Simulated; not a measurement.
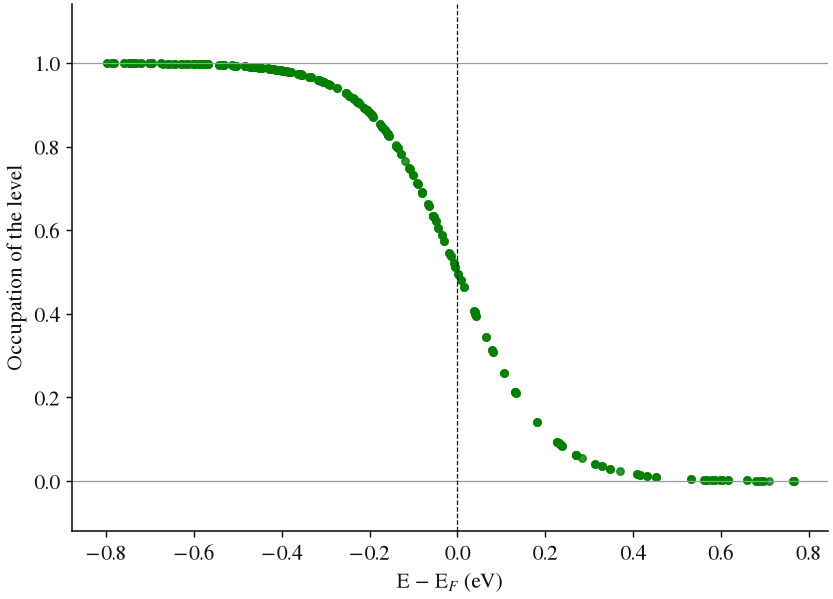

Occupations of the one-electron levels of the k mesh against their energy, from a run on SmFe₅, space group P6/mmm (No. 191), 6 atoms in the cell, with the program.

Q: Which smearing scheme was used (Fermi-Dirac, Gaussian, Methfessel-Paxton or cold), and about what width?

A: Fermi-Dirac smearing with a width of 0.1 eV. The occupations stay between 0 and 1 and have long exponential tails; the slope at the Fermi level is 1/(4 × width).

Run time: the run behind this (6 atoms in its input) took 2 min of wall time on one thread of Intel Xeon 6975P-C (Granite Rapids). The host was shared with other jobs. The program was a development build.
